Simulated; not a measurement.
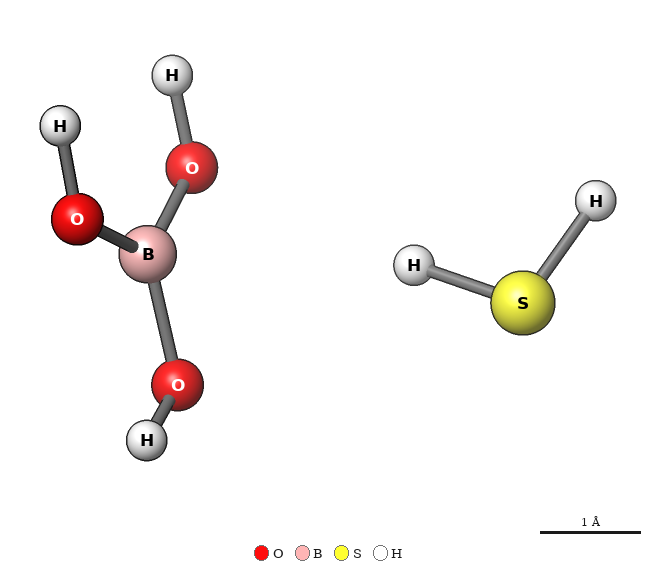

Starting geometry of the run.

The calculation was set up as follows.

```yaml
crystal:
  periodic: [false, false, false]
  atoms:
    - {symbol: O, position_ang: [-0.937312, -0.003552, -0.854152]}
    - {symbol: B, position_ang: [-0.101899, -0.976023, -0.370672]}
    - {symbol: O, position_ang: [1.217656, -0.813730, -0.655134]}
    - {symbol: O, position_ang: [-0.492342, -2.071633, 0.358156]}
    - {symbol: S, position_ang: [1.159545, 2.374140, 0.928881]}
    - {symbol: H, position_ang: [-1.862904, -0.109634, -0.635995]}
    - {symbol: H, position_ang: [1.757326, -1.507245, -0.270692]}
    - {symbol: H, position_ang: [-1.427381, -2.136618, 0.552985]}
    - {symbol: H, position_ang: [0.491208, 1.812828, -0.091018]}
    - {symbol: H, position_ang: [0.279202, 3.380267, 1.040439]}
basis:
  gaussian: {orbitals: def2-SVP}
hamiltonian: {xc: {name: r2SCAN}}
md: {timestep: 1 fs, n_steps: 30, ensemble: nvt_langevin, temperature: 700, initial_velocities: maxwell_boltzmann, friction: 0.01, seed: 913}
```

It was started with:

```sh
dft run in.yaml --threads 4 --pin off --events-out ev --progress --plain --max-ram 10444MiB
```

Output (its end):

```
mean field -17725.19430024 eV, -651.3888759656 hartree, gradient 1.8e-5 eV, S^2 0.000000; 1 other end points of the search recorded, 0 dependent functions left out
the calculation of the forces begins
reference -17725.19431070 eV, -651.3888763501 hartree; 25, 25 occupied and 74, 74 virtual orbitals, 1078 factors
md step    30: t =    30.00 fs  T =   426.6 K  F+E_penalty+E_count = -17725.19430024 eV  E_kin = 0.551387 eV  (28 SCF iters)
Total energy: -17725.19431070 eV, -651.3888763501 hartree
Atom 0 at    -0.976632    -0.016163    -0.833728 Å, force     0.725541    -0.937298     0.145725 eV/Å
Atom 1 at    -0.144100    -1.020132    -0.362683 Å, force     0.853534     1.194435    -0.046329 eV/Å
Atom 2 at     1.214798    -0.900167    -0.588973 Å, force    -0.553799    -0.008145    -0.006632 eV/Å
Atom 3 at    -0.591997    -2.120633     0.293975 Å, force    -0.873836    -1.232938     1.327690 eV/Å
Atom 4 at     1.236666     2.373571     0.809270 Å, force     0.066832     0.977839    -0.285866 eV/Å
Atom 5 at    -1.791843    -0.512628    -0.911140 Å, force    -0.921012     0.382839    -0.166545 eV/Å
Atom 6 at     1.719395    -1.612745    -0.171331 Å, force    -0.232962     0.116831    -0.025447 eV/Å
Atom 7 at    -1.352721    -2.179338     0.926541 Å, force     1.012968     0.548286    -1.252363 eV/Å
Atom 8 at     1.844421     2.067642    -0.378224 Å, force    -0.299339     0.332787     0.363350 eV/Å
Atom 9 at     1.145331     3.764709     0.606078 Å, force     0.222072    -1.374637    -0.053584 eV/Å
Dipole moment:    -0.321441    -0.306735     0.136624 e Å
```

The run converged.

A run of the calculation behind this (10 atoms in its input) took 48 s of wall time on 4 threads of Arm Neoverse V2. The host was shared, and the program was a development build.
